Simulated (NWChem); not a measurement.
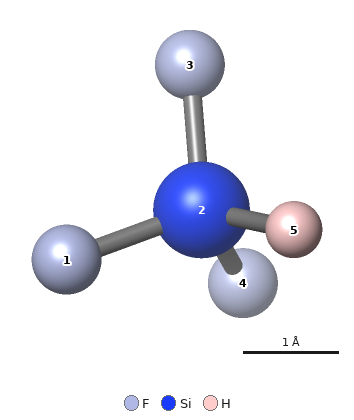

The structure as given in the input (ball-and-stick view, seen at a tilt; atoms are numbered from 1 in the order of the input).

# Single-point calculation, with input and output: SiHF3

System: SiHF3, SMILES F[SiH](F)F.
Method: BLYP/cc-pVDZ, RKS, dispersion D3(BJ) (NWChem 7.3.0).

**The input**
```
start f3hsi
memory total 2200 mb
charge 0
geometry units atomic noautosym nocenter noautoz
  F   -0.84489655  -0.15533549   2.81814857
  Si   0.07691185   0.00321253  -0.00340151
  F   -1.12835547   2.42149506  -1.24192801
  F   -0.93711519  -2.38729101  -1.44979788
  H    2.83345535   0.11791891  -0.12302117
end
basis spherical bse
  * library cc-pVDZ
end
dft
  xc becke88 lyp
  disp vdw 4
  grid fine
  convergence energy 1e-08
  iterations 100
  mulliken
  print low
end
task dft
```

Launch command:
```bash
nwchem f3hsi.nw > f3hsi.out
```

**The program's output**
```
Northwest Computational Chemistry Package (NWChem) 7.3.0
             --------------------------------------------------------

           Job information
           ---------------

    nwchem branch   = 7.3.0
    use scalapack   = T
    input           = f3hsi.nw
    prefix          = f3hsi.
    data base       = ./f3hsi.db
    status          = startup
    nproc           =        1

           Memory information
           ------------------

    heap     =     72089600 doubles =      550.0 Mbytes
    stack    =     72089597 doubles =      550.0 Mbytes
    global   =    144179200 doubles =     1100.0 Mbytes (distinct from heap & stack)
    total    =    288358397 doubles =     2200.0 Mbytes
    verify   = yes
    hardfail = no

           Directory information
           ---------------------

  0 permanent = .
  0 scratch   = .

                                NWChem Input Module
                                -------------------

                             Geometry "geometry" -> ""
                             -------------------------

 Output coordinates in a.u. (scale by  1.000000000 to convert to a.u.)

  No.       Tag          Charge          X              Y              Z
 ---- ---------------- ---------- -------------- -------------- --------------
    1 F                    9.0000    -0.84489655    -0.15533549     2.81814857
    2 Si                  14.0000     0.07691185     0.00321253    -0.00340151
    3 F                    9.0000    -1.12835547     2.42149506    -1.24192801
    4 F                    9.0000    -0.93711519    -2.38729101    -1.44979788
    5 H                    1.0000     2.83345535     0.11791891    -0.12302117

      Atomic Mass
      -----------

      F                 18.998400
      Si                27.976930
      H                  1.007825

 Effective nuclear repulsion energy (a.u.)     188.4078505028

            Nuclear Dipole moment (a.u.)
            ----------------------------
        X                 Y               Z
 ---------------- ---------------- ----------------
   -22.2830836400    -0.9272886300     0.9671618100

            XYZ format geometry
            -------------------
     5
 geometry
 F                    -0.44710003    -0.08220001     1.49130011
 Si                    0.04070000     0.00170000    -0.00180000
 F                    -0.59710004     1.28140009    -0.65720005
 F                    -0.49590004    -1.26330009    -0.76720005
 H                     1.49940011     0.06240000    -0.06510000

 ==============================================================================
                                internuclear distances
 ------------------------------------------------------------------------------
       center one      |      center two      | atomic units |       a.u.
 ------------------------------------------------------------------------------
    2 Si               |   1 F                |     2.97254  |     2.97254
    3 F                |   2 Si               |     2.97232  |     2.97232
    4 F                |   2 Si               |     2.97234  |     2.97234
    5 H                |   2 Si               |     2.76152  |     2.76152
 ------------------------------------------------------------------------------
                         number of included internuclear distances:          4
 ==============================================================================

 ==============================================================================
                                 internuclear angles
 ------------------------------------------------------------------------------
        center 1       |       center 2       |       center 3       |  degrees
 ------------------------------------------------------------------------------
    1 F                |   2 Si               |   3 F                |   108.25
    1 F                |   2 Si               |   4 F                |   108.25
    1 F                |   2 Si               |   5 H                |   110.66
    3 F                |   2 Si               |   4 F                |   108.25
    3 F                |   2 Si               |   5 H                |   110.67
    4 F                |   2 Si               |   5 H                |   110.66
 ------------------------------------------------------------------------------
                            number of included internuclear angles:          6
 ==============================================================================

 Summary of "ao basis" -> "" (spherical)
 ------------------------------------------------------------------------------
       Tag                 Description            Shells   Functions and Types
 ---------------- ------------------------------  ------  ---------------------
 *                          cc-pVDZ                   on all atoms

                                 NWChem DFT Module
                                 -----------------

                      Basis "ao basis" -> "ao basis" (spherical)
                      -----
  [basis functions not shown]

 Summary of "ao basis" -> "ao basis" (spherical)
 ------------------------------------------------------------------------------
       Tag                 Description            Shells   Functions and Types
 ---------------- ------------------------------  ------  ---------------------
 F                          cc-pVDZ                  6       14   3s2p1d
 Si                         cc-pVDZ                  8       18   4s3p1d
 H                          cc-pVDZ                  3        5   2s1p

  Caching 1-el integrals
   Time after variat. SCF:      1.2

     ---------------------------------------------
      Total Density - Mulliken Population Analysis
     ---------------------------------------------

    Atom       Charge   Shell Charges
 -----------   ------   -------------------------------------------------------
    1 F    9     9.53   2.00  0.91  0.99  3.50  2.12  0.00
    2 Si  14    12.32   2.00  2.01  0.62  0.25  6.01  0.80  0.27  0.37
    3 F    9     9.53   2.00  0.91  0.99  3.50  2.12  0.00
    4 F    9     9.53   2.00  0.91  0.99  3.50  2.12  0.00
    5 H    1     1.08   0.67  0.40  0.01
   Time prior to 1st pass:      1.3

           Memory utilization after 1st SCF pass:
           Heap Space remaining (MW):       37.18            37179000
          Stack Space remaining (MW):       72.09            72089092

   convergence    iter        energy       DeltaE   RMS-Dens  Diis-err    time
 ---------------- ----- ----------------- --------- --------- ---------  ------
 d= 0,ls=0.0,diis     1   -589.6531745576 -7.78D+02  2.39D-02  1.02D+00     3.7
 d= 0,ls=0.0,diis     2   -589.4865850629  1.67D-01  1.25D-02  3.20D+00     5.6
 d= 0,ls=0.0,diis     3   -589.7598800896 -2.73D-01  1.76D-03  2.82D-02     7.8
 d= 0,ls=0.0,diis     4   -589.7618118664 -1.93D-03  5.21D-04  1.64D-03    10.0
 d= 0,ls=0.0,diis     5   -589.7619715664 -1.60D-04  7.01D-05  1.43D-05    12.3
  Resetting Diis
 d= 0,ls=0.0,diis     6   -589.7619739625 -2.40D-06  1.02D-05  3.54D-07    14.9
 d= 0,ls=0.0,diis     7   -589.7619740295 -6.70D-08  3.85D-06  4.51D-08    17.1
 d= 0,ls=0.0,diis     8   -589.7619740185  1.10D-08  2.59D-06  1.83D-07    19.5
 d= 0,ls=0.0,diis     9   -589.7619740331 -1.47D-08  9.96D-08  9.58D-11    21.8
 d= 0,ls=0.0,diis    10   -589.7619740331 -9.66D-12  2.00D-08  9.34D-12    24.2

         Total DFT energy =     -589.761974033138
      One electron energy =    -1194.600572502691
           Coulomb energy =      469.268351161113
    Exchange-Corr. energy =      -52.832790165190
 Nuclear repulsion energy =      188.407850502800

    Dispersion correction =       -0.004813029170

 Numeric. integr. density =       41.999999808008

     Total iterative time =     22.9s

     ---------------------------------------------
      Total Density - Mulliken Population Analysis
     ---------------------------------------------

    Atom       Charge   Shell Charges
 -----------   ------   -------------------------------------------------------
    1 F    9     9.24   2.01  0.89  0.99  3.36  1.98  0.00
    2 Si  14    13.19   2.00  2.03  0.75  0.12  6.02  1.24  0.38  0.66
    3 F    9     9.24   2.01  0.89  0.99  3.36  1.98  0.00
    4 F    9     9.24   2.01  0.89  0.99  3.36  1.98  0.00
    5 H    1     1.11   0.74  0.36  0.01

     -------------------------------------------
      Total Density - Lowdin Population Analysis
     -------------------------------------------

    Atom       Charge   Shell Charges
 -----------   ------   -------------------------------------------------------
    1 F    9     9.06   1.92  0.92  0.85  3.22  2.14  0.00
    2 Si  14    13.74   2.00  1.79  0.65  0.37  5.90  1.24  0.68  1.11
    3 F    9     9.06   1.92  0.92  0.85  3.22  2.14  0.00
    4 F    9     9.06   1.92  0.92  0.85  3.22  2.14  0.00
    5 H    1     1.09   0.63  0.42  0.03

 Task  times  cpu:       24.2s     wall:       24.2s
 Total times  cpu:       24.2s     wall:       24.2s
```

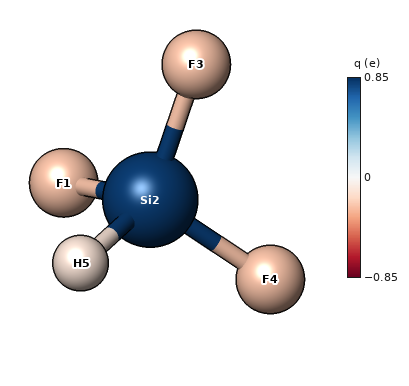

Mulliken charges, as the colour of each atom (ball-and-stick view, seen at a tilt; atoms are numbered from 1 in the order of the input). By element: F −0.24, Si +0.81 and H −0.11 e.

**Results in brief**

| quantity | value |
| --- | --- |
| outcome | converged |
| total energy | −589.761974 hartree |
| dispersion energy | −0.004813 hartree |
| hardware | 1 thread of Intel Xeon @ 2.50GHz (Skylake/Cascade Lake), 16 GiB of memory available, shared host |
| wall time | 25 s |
| peak memory | 0.12 GiB |
